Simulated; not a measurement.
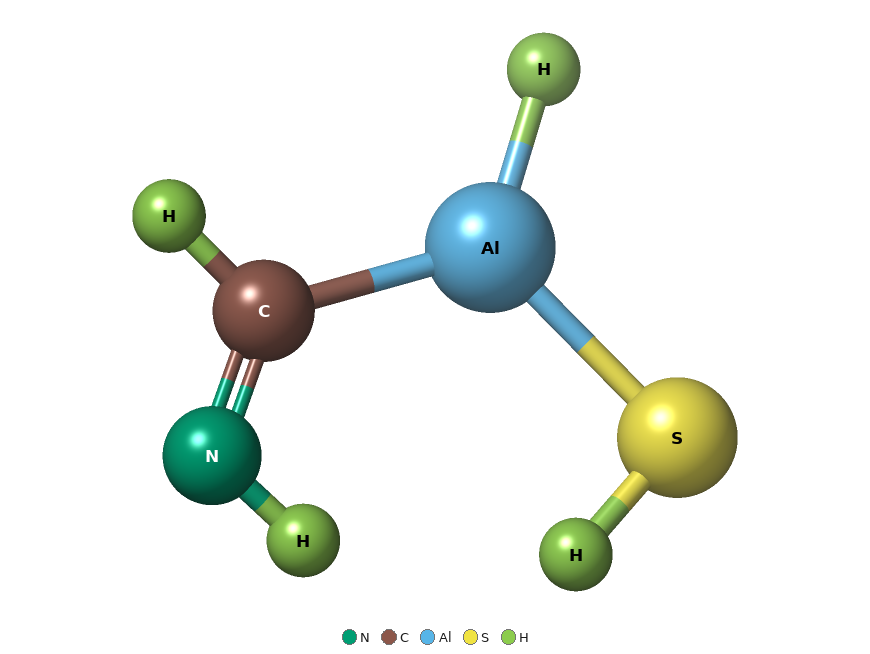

Computed geometry: PBE0-D4/def2-TZVP optimisation. No frequency run is at hand to confirm it as a minimum. Properties computed with RKS PBE0-D4/def2-TZVPP.

Predict the main results.

The species is CH₄AlNS (`[H]/N=[CH]\[AlH][SH]`).
- HOMO energy (Kohn–Sham orbital): −7.06 eV
- LUMO energy (Kohn–Sham orbital): −2.10 eV
- HOMO–LUMO gap: 4.96 eV
- dispersion correction: −13.6 kJ/mol

Time and hardware: the PBE0-D4/def2-TZVPP run behind this (8 atoms in its input) took 3.6 s on 2 threads of Arm Neoverse V2. The host was shared with other jobs. The program was a development build.
